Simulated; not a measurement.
**Run report: Sb2AsS2, geometry relaxation (part 1 of 2)**

- system: Sb2AsS2 (Ibam, 10 atoms in the cell)
- method: DFT, r2SCAN+rVV10, plane waves, PAW

The structure was built on a prototype by a generator; it need not be a known phase. The run did not end well. The geometry comes from this level: PBEsol. Figures and captions count atoms from 1; the log counts them from 0 in places.

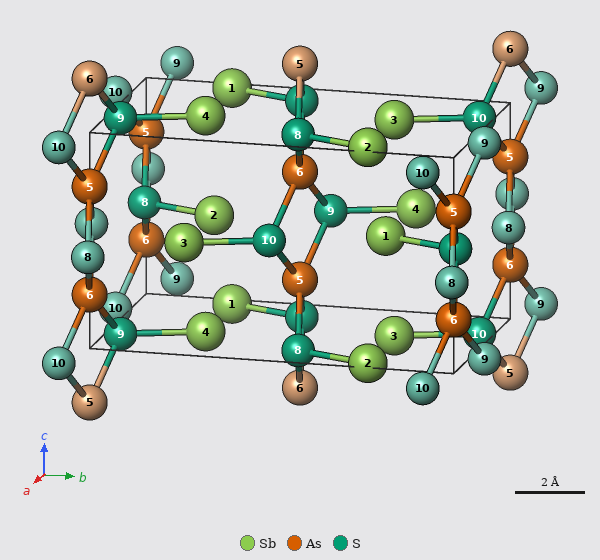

*The input geometry (ball-and-stick view of the cell 2 times as large as that of the calculation, set on its symmetry axes, seen slightly off an axis; neighbours outside the cell are drawn fainter; atoms are numbered from 1 in the order of the input).*

Near neighbours in the crystal (not all of them lie inside the picture): Sb has 1 S at 2.51 Å; As has 4 S at 2.52 Å; S has 2 As at 2.52 Å and 1 Sb at 2.51 Å.

### Input file
```yaml
crystal:
  lattice:
    - [-3.2249674709, 5.5244493267, 3.2779096173]
    - [3.2249674709, -5.5244493267, 3.2779096173]
    - [3.2249674709, 5.5244493267, -3.2779096173]
  atoms:
    - { symbol: Sb, position: [0.2474151328, 1.0759572877, 0.3233724205] }
    - { symbol: Sb, position: [0.7525848672, -0.0759572877, 0.6766275795] }
    - { symbol: Sb, position: [0.7474151328, 0.4240427123, 0.171457845] }
    - { symbol: Sb, position: [0.2525848672, 0.5759572877, 0.828542155] }
    - { symbol: As, position: [0.75, 0.75, 0.0] }
    - { symbol: As, position: [0.25, 0.25, 0.0] }
    - { symbol: S, position: [0.4601242181, 0.2116695827, 0.6717938008] }
    - { symbol: S, position: [0.5398757819, 0.7883304173, 0.3282061992] }
    - { symbol: S, position: [0.0398757819, 0.7116695827, 0.7515453645] }
    - { symbol: S, position: [0.9601242181, 0.2883304173, 0.2484546355] }
kpoints:
  mp_grid: { grid: [6, 6, 6] }
hamiltonian:
  xc: r2scan
  dispersion: rvv10
scf:
  occupations: { method: fermi_dirac, width: 0.03 }
relax:
  f_tol: 0.01
  cell: {}
  max_steps: 120
```

Launch command:
```bash
dft run input.yaml --threads 4 --pin off --max-ram 4608MiB --backend cpu --events-out ev --progress --plain --runs-dir out
```

### The program's output
```
Engine: dft, aarch64-unknown-linux-gnu
Pseudopotentials: kind: paw
Pseudopotential: Sb, paw, valence charge 15, recommended cutoff 500 eV (meta_gga), Sb.paw
Pseudopotential: As, paw, valence charge 15, recommended cutoff 500 eV (meta_gga), As.paw
Pseudopotential: S, paw, valence charge 6, recommended cutoff 500 eV (meta_gga), S.paw
Functional definition: r2SCAN+rVV10
  parameter k0 = 0.174
  parameter k1 = 0.065
  parameter a1 = 4.9479
  exchange = r2scan_x(k0 = k0, k1 = k1, a1 = a1)
  correlation = r2scan_c + rvv10(11.95, 0.0093)
Crystal: 10 atoms, lattice volume = 233.599 Å³
Basis set: ecut = 500 eV, 5909 PW (Γ), exchange–correlation on 240×240×240 points (64 copies of the dense FFT grid, shifted against one another)
Bands: 69, of which v1, the nominal top of the filled ones, is band 57 counted from 1 (56 counted from 0)
Symmetry: 8 space group operations
Space group: Ibam (ITA 72), of the structure as read, at distance tolerance 6.2e-5 Å
k-points: 46 of 216
Non-local potential: Sb, projectors of the file, l = 0: 2, l = 1: 2, l = 2: 2, l = 3: 2
Non-local potential: As, projectors of the file, l = 0: 2, l = 1: 2, l = 2: 3, l = 3: 1
Non-local potential: S, projectors of the file, l = 0: 2, l = 1: 2, l = 2: 2
PAW form: soft (Blöchl's): semilocal exchange-correlation on the pseudo side does not see the compensation charge
rVV10 density: all electrons in the spheres
PAW frozen core: Sb, regenerated for the run's functional (the file was generated under x = pbe(κ = 0.804, μ = 0.2195149727645171), c = pbe(β = 0.06672455060314922))
PAW frozen core: As, regenerated for the run's functional (the file was generated under x = pbe(κ = 0.804, μ = 0.2195149727645171), c = pbe(β = 0.06672455060314922))
PAW frozen core: S, regenerated for the run's functional (the file was generated under x = pbe(κ = 0.804, μ = 0.2195149727645171), c = pbe(β = 0.06672455060314922))
PAW one-centre angular grid: Sb, 590 points (default); XC on 160 Gauss nodes
PAW one-centre angular grid: As, 590 points (default); XC on 160 Gauss nodes
PAW one-centre angular grid: S, 302 points (default); XC on 160 Gauss nodes
Initial density: superposition of atomic densities (neutral atoms: chi_scale 0, normalization atom), corrected by the library's trained network
Initial wavefunctions: pseudopotential atomic-orbital guess
Functional: x = r2scan, c = r2scan + rvv10(b = 11.95, C = 0.0093); τ floored in thin density (d = 2e-4 eV/Å³)
SCF iter   1: F=—  HF=-39333.920071 eV  |F-HF|=—  |Δ(HF+E_count)|=         —  Δρ=5.06e-3  dr2=5.66e-2  dr2_τ=2.31e-2  ethr=1.77e-3  ⟨swp⟩=6.2  Hψ=12341  notcnv=0  defer=7
preconditioner: auto → Kerker (q_TF=auto, 2.421 Å⁻¹)  [metal: Δε(μ)=0.024 eV  Ē_g=8.877 eV  σ=0.030 eV  W_gap=0.19  n_scr=60 (ndim 8)  ℏωp=17.9 eV  f_vac=0.000  D(μ)=3.97/eV (n_scr^D=14)]
SCF iter   2: F=—  HF=-39334.005463 eV  |F-HF|=—  |Δ(HF+E_count)|=   8.54e-2  Δρ=2.77e-3  dr2=2.04e-2  dr2_τ=4.77e-4  ethr=4.97e-5  ⟨swp⟩=2.2  Hψ=6648  notcnv=0  defer=213
SCF iter   3: F=—  HF=-39334.005027 eV  |F-HF|=—  |Δ(HF+E_count)|=   4.35e-4  Δρ=1.27e-3  dr2=4.49e-3  dr2_τ=5.36e-5  ethr=1.79e-5  ⟨swp⟩=1.7  Hψ=3592  notcnv=0  defer=213
SCF iter   4: F=—  HF=-39334.004868 eV  |F-HF|=—  |Δ(HF+E_count)|=   1.59e-4  Δρ=2.55e-4  dr2=2.87e-4  dr2_τ=6.23e-6  ethr=3.93e-6  ⟨swp⟩=2.0  Hψ=3902  notcnv=0  defer=213
SCF iter   5: F=—  HF=-39334.004899 eV  |F-HF|=—  |Δ(HF+E_count)|=   3.02e-5  Δρ=1.08e-4  dr2=8.59e-5  dr2_τ=2.18e-6  ethr=2.52e-7  ⟨swp⟩=2.0  Hψ=5580  notcnv=0  defer=213
SCF iter   6: F=—  HF=-39334.004856 eV  |F-HF|=—  |Δ(HF+E_count)|=   4.28e-5  Δρ=4.29e-5  dr2=1.17e-5  dr2_τ=1.13e-7  ethr=7.53e-8  ⟨swp⟩=2.0  Hψ=5586  notcnv=0  defer=213
SCF iter   7: F=—  HF=-39334.004855 eV  |F-HF|=—  |Δ(HF+E_count)|=   1.09e-6  Δρ=2.01e-5  dr2=1.66e-6  dr2_τ=2.17e-8  ethr=1.02e-8  ⟨swp⟩=2.0  Hψ=5584  notcnv=0  defer=213
SCF iter   8: F=—  HF=-39334.004855 eV  |F-HF|=—  |Δ(HF+E_count)|=   1.55e-8  Δρ=4.71e-6  dr2=1.03e-7  dr2_τ=2.08e-9  ethr=1.45e-9  ⟨swp⟩=2.0  Hψ=3949  notcnv=0  defer=213
SCF iter   9: F=-39334.004855 eV  HF=-39334.004855 eV  |F-HF|=5.46e-10  |Δ(HF+E_count)|=   1.06e-8  Δρ=1.61e-6  dr2=1.05e-8  dr2_τ=1.30e-10  ethr=8.77e-11  ⟨swp⟩=4.0  Hψ=9850  notcnv=0
SCF 1 converged in 9 iterations: F = -39334.004855 eV  dr2 = 1.05e-8
  greatest PAW one-centre occupation: 0.999 electrons in one spin orbital (limit 2), on the As atom at site 5 (counted from 0), in its partial waves of l = 2
relax step   1: F+E_penalty+E_count = -39334.00485469 eV  Δ(F+E_penalty+E_count) = +0.000e0 eV  max|allowed force component| = 2.297e-1 eV/Å  Δτ_max = 0.0000 Å  P = +1.286 GPa  Ω = 233.599 Å³  (9 SCF iters, dr2 threshold 1.00e-7 eV, accepted)
Crystal: 10 atoms, lattice volume = 256.172 Å³
Basis set: ecut = 500 eV, 6507 PW (Γ), exchange–correlation on 240×240×240 points (64 copies of the dense FFT grid, shifted against one another)
rVV10 density: all electrons in the spheres
Initial density: handed on by an earlier stage of this run
Initial wavefunctions: those handed on with the density
iter 1 solved again at ethr=3.84e-4 eV; its pass at ethr=3.10e-3 eV (dr2=4.37e-1 eV) is discarded
SCF iter   1: F=—  HF=-39331.685681 eV  |F-HF|=—  |Δ(HF+E_count)|=         —  Δρ=1.12e-2  dr2=4.36e-1  dr2_τ=2.48e0  ethr=3.84e-4  ⟨swp⟩=2.3  Hψ=15981  notcnv=0
preconditioner: auto → Kerker (q_TF=auto, 2.384 Å⁻¹)  [metal: Δε(μ)=0.029 eV  Ē_g=8.544 eV  σ=0.030 eV  W_gap=0.23  n_scr=60 (ndim 8)  ℏωp=17.0 eV  f_vac=0.006  D(μ)=5.09/eV (n_scr^D=28)]
SCF iter   2: F=—  HF=-39333.892084 eV  |F-HF|=—  |Δ(HF+E_count)|=    2.21e0  Δρ=4.47e-3  dr2=5.60e-2  dr2_τ=5.55e-3  ethr=3.82e-4  ⟨swp⟩=5.5  Hψ=7346  notcnv=0  defer=32
SCF iter   3: F=—  HF=-39333.893350 eV  |F-HF|=—  |Δ(HF+E_count)|=   1.27e-3  Δρ=2.97e-3  dr2=2.09e-2  dr2_τ=1.86e-4  ethr=4.91e-5  ⟨swp⟩=2.0  Hψ=3845  notcnv=0  defer=91
SCF iter   4: F=—  HF=-39333.896956 eV  |F-HF|=—  |Δ(HF+E_count)|=   3.61e-3  Δρ=5.14e-4  dr2=1.02e-3  dr2_τ=2.77e-5  ethr=1.83e-5  ⟨swp⟩=3.1  Hψ=6174  notcnv=0  defer=91
SCF iter   5: F=—  HF=-39333.896862 eV  |F-HF|=—  |Δ(HF+E_count)|=   9.44e-5  Δρ=3.48e-4  dr2=6.44e-4  dr2_τ=8.23e-6  ethr=8.97e-7  ⟨swp⟩=2.0  Hψ=5702  notcnv=0  defer=91
SCF iter   6: F=—  HF=-39333.896843 eV  |F-HF|=—  |Δ(HF+E_count)|=   1.92e-5  Δρ=1.69e-4  dr2=1.82e-4  dr2_τ=2.32e-6  ethr=5.65e-7  ⟨swp⟩=2.0  Hψ=5138  notcnv=0  defer=91
SCF iter   7: F=—  HF=-39333.896830 eV  |F-HF|=—  |Δ(HF+E_count)|=   1.27e-5  Δρ=6.10e-5  dr2=2.93e-5  dr2_τ=2.00e-7  ethr=1.59e-7  ⟨swp⟩=2.1  Hψ=3622  notcnv=0  defer=91
SCF iter   8: F=—  HF=-39333.896826 eV  |F-HF|=—  |Δ(HF+E_count)|=   4.35e-6  Δρ=1.86e-5  dr2=2.61e-6  dr2_τ=2.49e-8  ethr=2.57e-8  ⟨swp⟩=2.1  Hψ=4093  notcnv=0  defer=91
SCF iter   9: F=-39333.896825 eV  HF=-39333.896825 eV  |F-HF|=1.09e-7  |Δ(HF+E_count)|=   3.46e-7  Δρ=6.50e-6  dr2=2.66e-7  dr2_τ=4.45e-9  ethr=8.77e-10  ⟨swp⟩=4.5  Hψ=10721  notcnv=0
SCF 2 converged in 9 iterations: F = -39333.896825 eV  dr2 = 2.66e-7
[... from here on the iterations of each SCF are left out, up to the last one ...]
relax step   2: F+E_penalty+E_count = -39333.89682520 eV  Δ(F+E_penalty+E_count) = +1.080e-1 eV  max|allowed force component| = 2.604e-1 eV/Å  Δτ_max = 0.1950 Å  P = -2.269 GPa  Ω = 256.172 Å³  energy of the carried Pulay correction = -2.253e-3 eV  (9 SCF iters, dr2 threshold 1.00e-6 eV, rejected (line search))
Crystal: 10 atoms, lattice volume = 243.339 Å³
Basis set: ecut = 500 eV, 6171 PW (Γ), exchange–correlation on 240×240×240 points (64 copies of the dense FFT grid, shifted against one another)
rVV10 density: all electrons in the spheres
preconditioner: auto → Kerker (q_TF=auto, 2.404 Å⁻¹)  [metal: Δε(μ)=0.017 eV  Ē_g=8.782 eV  σ=0.030 eV  W_gap=0.14  n_scr=60 (ndim 8)  ℏωp=17.5 eV  f_vac=0.002  D(μ)=4.43/eV (n_scr^D=22)]
SCF 3 converged in 11 iterations: F = -39334.082300 eV  dr2 = 9.10e-11
relax step   3: F+E_penalty+E_count = -39334.08229998 eV  Δ(F+E_penalty+E_count) = -7.745e-2 eV  max|allowed force component| = 6.464e-2 eV/Å  Δτ_max = 0.0944 Å  P = -0.413 GPa  Ω = 243.339 Å³  energy of the carried Pulay correction = -9.983e-4 eV  (11 SCF iters, accepted)
Crystal: 10 atoms, lattice volume = 243.320 Å³
Basis set: ecut = 500 eV, 6191 PW (Γ), exchange–correlation on 240×240×240 points (64 copies of the dense FFT grid, shifted against one another)
rVV10 density: all electrons in the spheres
preconditioner: auto → Kerker (q_TF=auto, 2.404 Å⁻¹)  [metal: Δε(μ)=0.023 eV  Ē_g=8.767 eV  σ=0.030 eV  W_gap=0.19  n_scr=60 (ndim 8)  ℏωp=17.5 eV  f_vac=0.004  D(μ)=4.39/eV (n_scr^D=22)]
SCF 4 converged in 6 iterations: F = -39334.091273 eV  dr2 = 4.67e-7
relax step   4: F+E_penalty+E_count = -39334.09127334 eV  Δ(F+E_penalty+E_count) = -8.973e-3 eV  max|allowed force component| = 6.471e-2 eV/Å  Δτ_max = 0.0352 Å  P = -0.351 GPa  Ω = 243.320 Å³  energy of the carried Pulay correction = -9.964e-4 eV  (6 SCF iters, dr2 threshold 1.00e-6 eV, accepted)
Crystal: 10 atoms, lattice volume = 243.566 Å³
Basis set: ecut = 500 eV, 6207 PW (Γ), exchange–correlation on 240×240×240 points (64 copies of the dense FFT grid, shifted against one another)
rVV10 density: all electrons in the spheres
preconditioner: auto → Kerker (q_TF=auto, 2.404 Å⁻¹)  [metal: Δε(μ)=0.010 eV  Ē_g=8.779 eV  σ=0.030 eV  W_gap=0.08  n_scr=60 (ndim 8)  ℏωp=17.5 eV  f_vac=0.005  D(μ)=4.32/eV (n_scr^D=22)]
SCF 5 converged in 7 iterations: F = -39334.105876 eV  dr2 = 3.10e-7
relax step   5: F+E_penalty+E_count = -39334.10587592 eV  Δ(F+E_penalty+E_count) = -1.460e-2 eV  max|allowed force component| = 8.388e-2 eV/Å  Δτ_max = 0.0522 Å  P = -0.364 GPa  Ω = 243.566 Å³  energy of the carried Pulay correction = -1.021e-3 eV  (7 SCF iters, dr2 threshold 6.13e-7 eV, accepted)
Crystal: 10 atoms, lattice volume = 244.035 Å³
rVV10 density: all electrons in the spheres
preconditioner: auto → Kerker (q_TF=auto, 2.403 Å⁻¹)  [metal: Δε(μ)=0.005 eV  Ē_g=8.792 eV  σ=0.030 eV  W_gap=0.04  n_scr=60 (ndim 8)  ℏωp=17.5 eV  f_vac=0.007  D(μ)=5.04/eV (n_scr^D=26)]
SCF 6 converged in 8 iterations: F = -39334.133604 eV  dr2 = 1.84e-7
relax step   6: F+E_penalty+E_count = -39334.13360369 eV  Δ(F+E_penalty+E_count) = -2.773e-2 eV  max|allowed force component| = 1.294e-1 eV/Å  Δτ_max = 0.0758 Å  P = -0.442 GPa  Ω = 244.035 Å³  energy of the carried Pulay correction = -1.068e-3 eV  (8 SCF iters, dr2 threshold 5.74e-7 eV, accepted)
Crystal: 10 atoms, lattice volume = 243.679 Å³
Basis set: ecut = 500 eV, 6199 PW (Γ), exchange–correlation on 240×240×240 points (64 copies of the dense FFT grid, shifted against one another)
rVV10 density: all electrons in the spheres
preconditioner: auto → LDOS  [metal: Δε(μ)=0.018 eV  Ē_g=8.854 eV  σ=0.030 eV  W_gap=0.15  n_scr=60 (ndim 8)  ℏωp=17.5 eV  f_vac=0.011  D(μ)=5.33/eV (n_scr^D=34)  β→1.0]
preconditioner: auto → Kerker (q_TF=auto, 2.404 Å⁻¹)  [metal: Δε(μ)=0.010 eV  Ē_g=8.839 eV  σ=0.030 eV  W_gap=0.08  n_scr=60 (ndim 8)  ℏωp=17.5 eV  f_vac=0.010  D(μ)=4.96/eV (n_scr^D=24)  β→0.5]
SCF 7 converged in 10 iterations: F = -39334.305054 eV  dr2 = 1.13e-8
relax step   7: F+E_penalty+E_count = -39334.30505399 eV  Δ(F+E_penalty+E_count) = -1.715e-1 eV  max|allowed force component| = 2.745e-1 eV/Å  Δτ_max = 0.1950 Å  P = -0.373 GPa  Ω = 243.679 Å³  energy of the carried Pulay correction = -1.032e-3 eV  (10 SCF iters, dr2 threshold 1.00e-6 eV, accepted)
Crystal: 10 atoms, lattice volume = 242.711 Å³
Basis set: ecut = 500 eV, 6163 PW (Γ), exchange–correlation on 240×240×240 points (64 copies of the dense FFT grid, shifted against one another)
rVV10 density: all electrons in the spheres
preconditioner: auto → LDOS  [metal: Δε(μ)=0.014 eV  Ē_g=8.910 eV  σ=0.030 eV  W_gap=0.12  n_scr=60 (ndim 8)  ℏωp=17.5 eV  f_vac=0.013  D(μ)=5.41/eV (n_scr^D=34)  β→1.0]
SCF 8 converged in 9 iterations: F = -39334.510902 eV  dr2 = 1.45e-7
relax step   8: F+E_penalty+E_count = -39334.51090179 eV  Δ(F+E_penalty+E_count) = -2.058e-1 eV  max|allowed force component| = 2.187e-1 eV/Å  Δτ_max = 0.1950 Å  P = -0.117 GPa  Ω = 242.711 Å³  energy of the carried Pulay correction = -9.351e-4 eV  (9 SCF iters, dr2 threshold 1.00e-6 eV, accepted)
Crystal: 10 atoms, lattice volume = 243.433 Å³
rVV10 density: all electrons in the spheres
preconditioner: auto → LDOS  [metal: Δε(μ)=0.009 eV  Ē_g=8.923 eV  σ=0.030 eV  W_gap=0.08  n_scr=60 (ndim 8)  ℏωp=17.5 eV  f_vac=0.015  D(μ)=5.82/eV (n_scr^D=34)  β→1.0]
SCF 9 converged in 8 iterations: F = -39334.615953 eV  dr2 = 1.40e-7
relax step   9: F+E_penalty+E_count = -39334.61595314 eV  Δ(F+E_penalty+E_count) = -1.051e-1 eV  max|allowed force component| = 1.285e-1 eV/Å  Δτ_max = 0.1948 Å  P = -0.048 GPa  Ω = 243.433 Å³  energy of the carried Pulay correction = -1.008e-3 eV  (8 SCF iters, dr2 threshold 1.00e-6 eV, accepted)
Crystal: 10 atoms, lattice volume = 245.294 Å³
Basis set: ecut = 500 eV, 6227 PW (Γ), exchange–correlation on 240×240×240 points (64 copies of the dense FFT grid, shifted against one another)
rVV10 density: all electrons in the spheres
preconditioner: auto → LDOS  [metal: Δε(μ)=0.035 eV  Ē_g=8.929 eV  σ=0.030 eV  W_gap=0.29  n_scr=60 (ndim 8)  ℏωp=17.4 eV  f_vac=0.016  D(μ)=4.85/eV (n_scr^D=24)  β→1.0]
SCF 10 converged in 8 iterations: F = -39334.615818 eV  dr2 = 2.15e-7
relax step  10: F+E_penalty+E_count = -39334.61581789 eV  Δ(F+E_penalty+E_count) = +1.352e-4 eV  max|allowed force component| = 1.331e-1 eV/Å  Δτ_max = 0.0839 Å  P = +0.340 GPa  Ω = 245.294 Å³  energy of the carried Pulay correction = -1.194e-3 eV  (8 SCF iters, dr2 threshold 1.00e-6 eV, accepted)
Crystal: 10 atoms, lattice volume = 245.441 Å³
Basis set: ecut = 500 eV, 6231 PW (Γ), exchange–correlation on 240×240×240 points (64 copies of the dense FFT grid, shifted against one another)
rVV10 density: all electrons in the spheres
preconditioner: auto → LDOS  [metal: Δε(μ)=0.022 eV  Ē_g=8.905 eV  σ=0.030 eV  W_gap=0.17  n_scr=60 (ndim 8)  ℏωp=17.4 eV  f_vac=0.016  D(μ)=5.16/eV (n_scr^D=34)  β→1.0]
SCF 11 converged in 7 iterations: F = -39334.625121 eV  dr2 = 1.32e-8
relax step  11: F+E_penalty+E_count = -39334.62512058 eV  Δ(F+E_penalty+E_count) = -9.303e-3 eV  max|allowed force component| = 1.079e-2 eV/Å  Δτ_max = 0.0428 Å  P = -0.034 GPa  Ω = 245.441 Å³  energy of the carried Pulay correction = -1.208e-3 eV  (7 SCF iters, dr2 threshold 1.00e-6 eV, accepted)
Crystal: 10 atoms, lattice volume = 245.539 Å³
rVV10 density: all electrons in the spheres
iter 1 solved again at ethr=3.30e-7 eV; its pass at ethr=3.10e-3 eV (dr2=3.76e-4 eV) is discarded
SCF iter   1: F=—  HF=-39334.621560 eV  |F-HF|=—  |Δ(HF+E_count)|=         —  Δρ=4.66e-4  dr2=3.65e-4  dr2_τ=4.70e-3  ethr=3.30e-7  ⟨swp⟩=2.5  Hψ=11905  notcnv=0
preconditioner: auto → LDOS  [metal: Δε(μ)=0.006 eV  Ē_g=8.907 eV  σ=0.030 eV  W_gap=0.05  n_scr=60 (ndim 8)  ℏωp=17.4 eV  f_vac=0.016  D(μ)=5.04/eV (n_scr^D=34)  β→1.0]
SCF iter   2: F=—  HF=-39334.625255 eV  |F-HF|=—  |Δ(HF+E_count)|=   3.70e-3  Δρ=3.37e-4  dr2=4.19e-4  dr2_τ=1.36e-5  ethr=3.20e-7  ⟨swp⟩=3.0  Hψ=6174  notcnv=0
SCF iter   3: F=—  HF=-39334.625114 eV  |F-HF|=—  |Δ(HF+E_count)|=   1.41e-4  Δρ=9.50e-5  dr2=1.69e-5  dr2_τ=5.50e-7  ethr=3.20e-7  ⟨swp⟩=2.0  Hψ=5333  notcnv=0
SCF iter   4: F=—  HF=-39334.625111 eV  |F-HF|=—  |Δ(HF+E_count)|=   3.61e-6  Δρ=2.78e-5  dr2=2.68e-6  dr2_τ=1.04e-7  ethr=1.49e-8  ⟨swp⟩=2.0  Hψ=4420  notcnv=0
SCF iter   5: F=—  HF=-39334.625073 eV  |F-HF|=—  |Δ(HF+E_count)|=   3.77e-5  Δρ=1.09e-5  dr2=4.73e-7  dr2_τ=6.53e-9  ethr=2.35e-9  ⟨swp⟩=2.1  Hψ=4501  notcnv=0
SCF iter   6: F=—  HF=-39334.625073 eV  |F-HF|=—  |Δ(HF+E_count)|=   7.91e-8  Δρ=4.03e-6  dr2=7.17e-8  dr2_τ=1.27e-9  ethr=4.15e-10  ⟨swp⟩=2.0  Hψ=5658  notcnv=0
SCF iter   7: F=—  HF=-39334.625073 eV  |F-HF|=—  |Δ(HF+E_count)|=   1.03e-8  Δρ=1.34e-6  dr2=8.55e-9  dr2_τ=1.63e-10  ethr=6.29e-11  ⟨swp⟩=2.0  Hψ=5787  notcnv=0
SCF iter   8: F=-39334.625073 eV  HF=-39334.625073 eV  |F-HF|=8.73e-11  |Δ(HF+E_count)|=   2.56e-9  Δρ=3.91e-7  dr2=2.92e-10  dr2_τ=1.94e-11  ethr=6.39e-12  ⟨swp⟩=4.2  Hψ=9698  notcnv=0
SCF 12 converged in 8 iterations: F = -39334.625073 eV  dr2 = 2.92e-10
relax step  12: F+E_penalty+E_count = -39334.62507299 eV  Δ(F+E_penalty+E_count) = +4.759e-5 eV  max|allowed force component| = 1.404e-2 eV/Å  Δτ_max = 0.0083 Å  P = -0.006 GPa  Ω = 245.539 Å³  energy of the carried Pulay correction = -1.218e-3 eV  (8 SCF iters, dr2 threshold 7.28e-9 eV, rejected (line search))
Crystal: 10 atoms, lattice volume = 245.289 Å³
Basis set: ecut = 500 eV, 6223 PW (Γ), exchange–correlation on 240×240×240 points (64 copies of the dense FFT grid, shifted against one another)
rVV10 density: all electrons in the spheres
iter 1 solved again at ethr=1.06e-7 eV; its pass at ethr=3.10e-3 eV (dr2=1.20e-4 eV) is discarded
SCF iter   1: F=—  HF=-39334.623974 eV  |F-HF|=—  |Δ(HF+E_count)|=         —  Δρ=2.50e-4  dr2=1.18e-4  dr2_τ=1.59e-3  ethr=1.06e-7  ⟨swp⟩=2.7  Hψ=12157  notcnv=0
preconditioner: auto → LDOS  [metal: Δε(μ)=0.003 eV  Ē_g=8.912 eV  σ=0.030 eV  W_gap=0.03  n_scr=60 (ndim 8)  ℏωp=17.4 eV  f_vac=0.016  D(μ)=5.02/eV (n_scr^D=30)  β→1.0]
SCF iter   2: F=—  HF=-39334.625340 eV  |F-HF|=—  |Δ(HF+E_count)|=   1.37e-3  Δρ=2.05e-4  dr2=1.61e-4  dr2_τ=5.11e-6  ethr=1.04e-7  ⟨swp⟩=3.0  Hψ=6011  notcnv=0
SCF iter   3: F=—  HF=-39334.625286 eV  |F-HF|=—  |Δ(HF+E_count)|=   5.38e-5  Δρ=5.68e-5  dr2=8.04e-6  dr2_τ=1.30e-7  ethr=1.04e-7  ⟨swp⟩=2.0  Hψ=5333  notcnv=0
SCF iter   4: F=—  HF=-39334.625247 eV  |F-HF|=—  |Δ(HF+E_count)|=   3.86e-5  Δρ=1.53e-5  dr2=7.52e-7  dr2_τ=2.86e-8  ethr=7.05e-9  ⟨swp⟩=2.0  Hψ=5340  notcnv=0
SCF iter   5: F=—  HF=-39334.625247 eV  |F-HF|=—  |Δ(HF+E_count)|=   1.36e-7  Δρ=5.60e-6  dr2=1.17e-7  dr2_τ=1.70e-9  ethr=6.59e-10  ⟨swp⟩=2.0  Hψ=4419  notcnv=0
SCF iter   6: F=—  HF=-39334.625247 eV  |F-HF|=—  |Δ(HF+E_count)|=   1.71e-8  Δρ=1.97e-6  dr2=1.58e-8  dr2_τ=2.22e-10  ethr=1.03e-10  ⟨swp⟩=2.0  Hψ=5799  notcnv=0
```

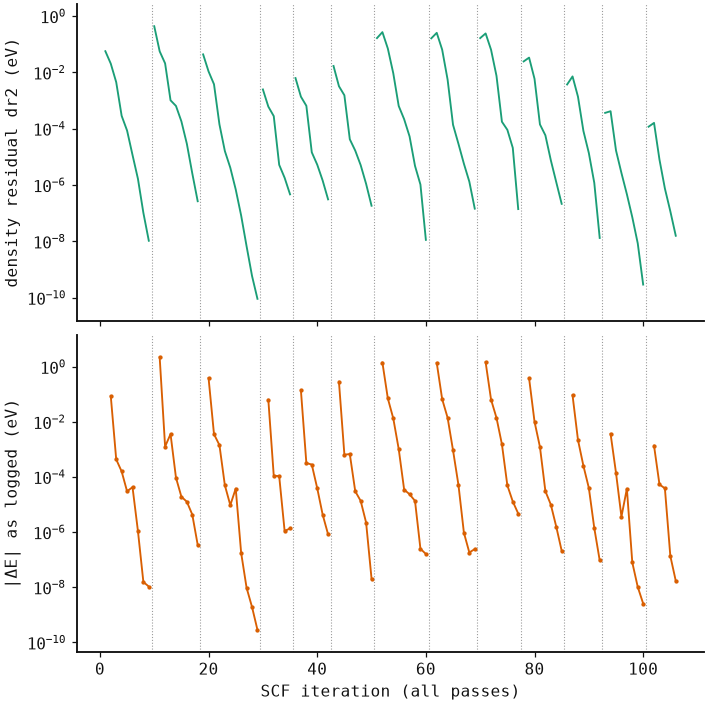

*Convergence of the self-consistent field: density residual dr2 and size of the energy change against the SCF iteration. Dotted lines part the SCF passes that the log prints in full.*

The r2SCAN+rVV10 relaxation behind this (10 atoms in its input) was stopped at its time limit after 7.6 min of wall time on 4 threads of Arm Neoverse V1, with a peak memory of 2 GiB. The host was shared, and the program was a development build.
